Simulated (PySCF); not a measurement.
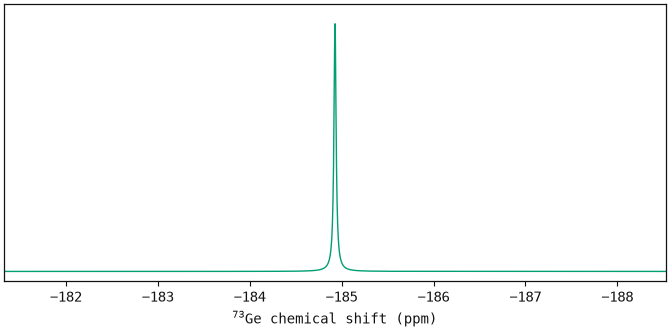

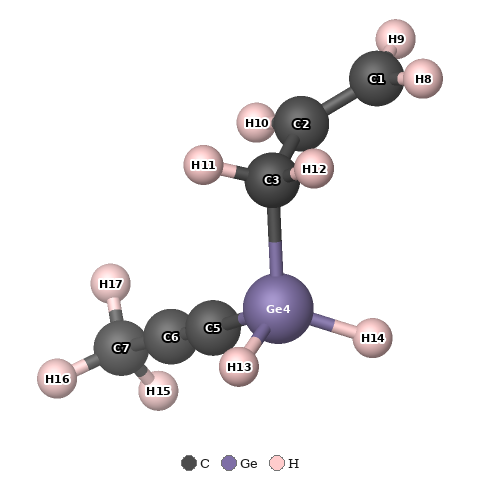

Spectrum and numbered structure of C₆H₁₀Ge, SMILES C=C[CH2][GeH2][C]#CC, singlet. GIAO shifts, PBE0/pcSseg-1 with PySCF 2.14.0, at a GFN2-xTB geometry (no frequency check), against GeMe₄ for ⁷³Ge computed at the same level. Gas phase, fully decoupled, line heights follow the number of nuclei, widths are arbitrary (no quadrupolar broadening); values of one conformer, averaged over nuclei that symmetry or rotation about single bonds exchange, these motions taken as fast; other conformers aren't averaged in.

> Where does the ⁷³Ge line lie?

At −184.9 ppm (Ge4).

Note: the tight-binding geometry is rougher than a DFT one and adds to the error; relativity, spin-orbit coupling included, is left out, which matters for Ge nuclei and their neighbours.

Time and hardware: the PBE0/pcSseg-1 NMR shielding run behind this (17 atoms in its input) took 36 s of wall time on one thread of Arm Neoverse V2, with a peak memory of 0.92 GiB. The host was shared with other jobs.
